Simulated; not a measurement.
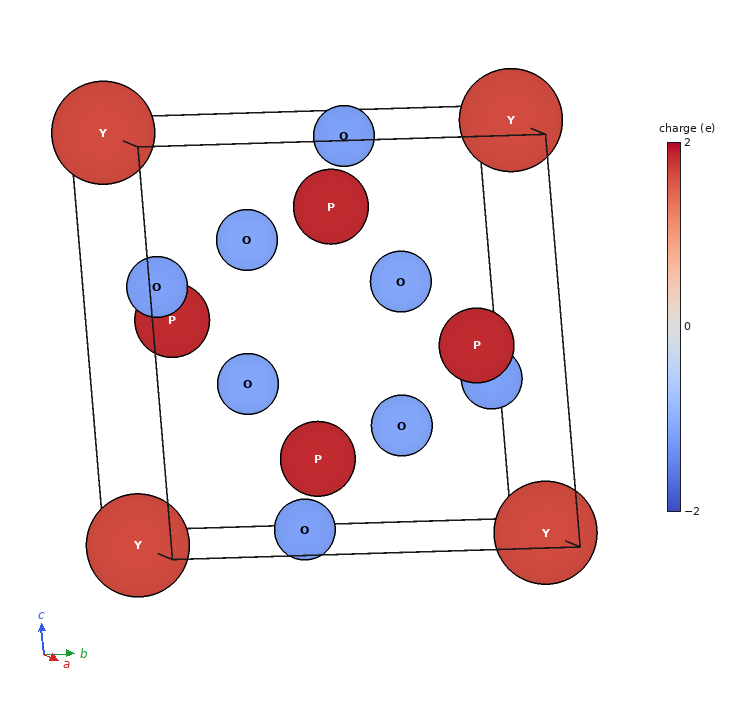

Drawn in the spheres-only manner and seen slightly off an axis. The simulation cell is drawn as a box. The atoms of this YP₄O₈ cell are coloured by their Bader charge.

Computational set-up: unnamed code, DFT, PAW plane waves, r2SCAN, an energy cutoff of 500 eV, a 6×6×6 sampling of the Brillouin zone, Fermi-Dirac smearing of 0.1 eV, no spin polarisation. The pressure of the cell is -11 GPa.

Question: Which atoms are positive and which negative?

Answer: Most positive: P; most negative: O. Charges: about Y +1.6 e; P +1.9 e; O -1.2 to -1.1 e.

The geometry is that of a generated cell, made by putting these elements into a known structure type (the compound may or may not exist in this form), without relaxation. It was the input of a calculation with the program.

At this level of theory the cell isn't at rest (stretched, at -11 GPa and force components up to 1.2 eV/Å), so its distances can differ from those at equilibrium, the more so the softer the solid.

The run behind this (13 atoms in its input) took 2.6 min on one thread of Arm Neoverse V1. Launch command: `dft run input.yaml --threads 1 --pin off --max-ram 2560MiB --backend cpu --events-out ev --progress --plain --runs-dir out`. The host was shared, and the program was a development build.
